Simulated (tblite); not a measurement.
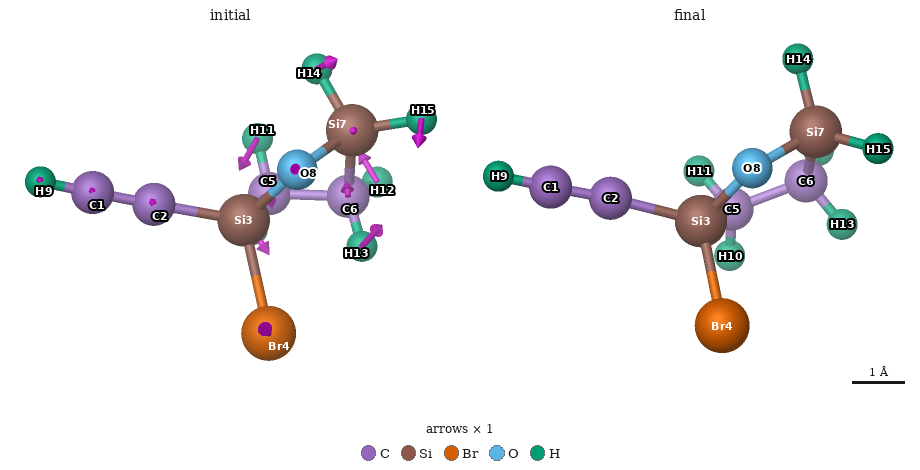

The structure of C4H7BrOSi2 before (left) and after (right) a relaxation, at one scale. The purple arrows give the displacements, at their true length.

Style: ball-and-stick. Shown at a tilt.

Computed with GFN2-xTB geometry optimisation, gas phase (tblite 0.8.0). 

> What changed between the two?

Over 85 geometry steps the energy falls by 101.5 kJ/mol. The atom that moves furthest after the best rigid fit is H13 (0.86 Å). Largest moves by element: H 0.86 Å, Br 0.57 Å, C 0.34 Å, O 0.23 Å, Si 0.13 Å. Near-neighbour distances that change, for instance: Si3–O8 1.730 → 1.627 Å, Si7–O8 1.742 → 1.645 Å, C2–Si3 1.794 → 1.841 Å, Si3–Br4 2.259 → 2.214 Å. Bond angles that change, for instance: Si3–O8–Si7 104.1° → 119.1°, C5–C6–Si7 96.1° → 108.3°, H12–C6–H13 116.4° → 106.2°. Among other motions, torsion angles change about C6–Si7 by about 40°, C5–C6 by about 30°, Si3–C5 by about 25°.

Timing: the GFN2-xTB geometry optimisation behind this (15 atoms in its input) took 2.5 s on one thread of Intel Xeon at 2.5 GHz, with a peak memory of 0.18 GiB. The host was shared with other jobs, which can slow a run.
